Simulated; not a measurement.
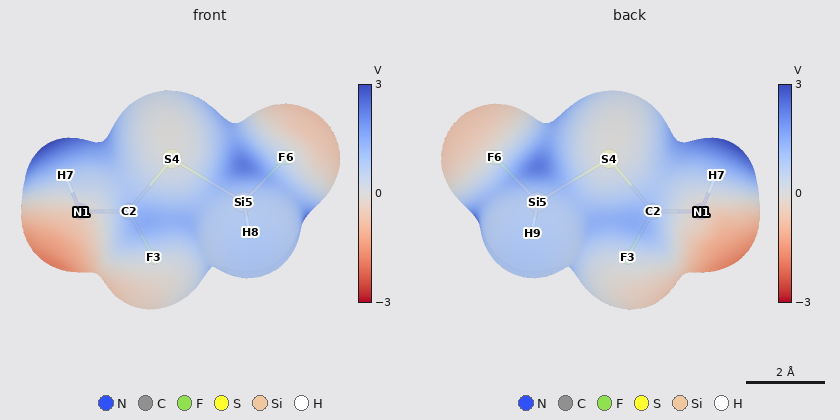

Figure 1: CH$_{3}$F$_{2}$NSSi (SMILES N=C(F)S[SiH2]F). The molecular electrostatic potential painted on the density surface at 0.004 e/bohr³, seen from the front and from behind; red is negative and blue positive.

Geometry: PBE0-D4/def2-TZVP.

Method: RKS PBE0-D4/def2-TZVPP.

```xyz
9

N    -0.3914   -2.3174   -1.1192
C    -0.2169   -1.1776   -0.6600
F    -0.3984   -0.1248   -1.4772
S     0.2520   -0.6760    0.9610
Si    0.2467    1.4574    0.6472
F     0.6616    2.0251    2.0786
H    -0.2321   -3.0448   -0.4308
H     1.2712    1.8612   -0.3347
H    -1.1043    1.9507    0.3180
```

### Where is the surface potential most negative and most positive?

The most negative region (about −1.7 V) lies over N1, the most positive (about +2.9 V) over Si5 and H7. N1 is a likely acceptor of a hydrogen bond.

The PBE0-D4/def2-TZVPP single point behind this (9 atoms in its input) took 2.4 s (wall time) on 4 threads of Intel Xeon Platinum 8581C. The host was shared, and the program was a development build.
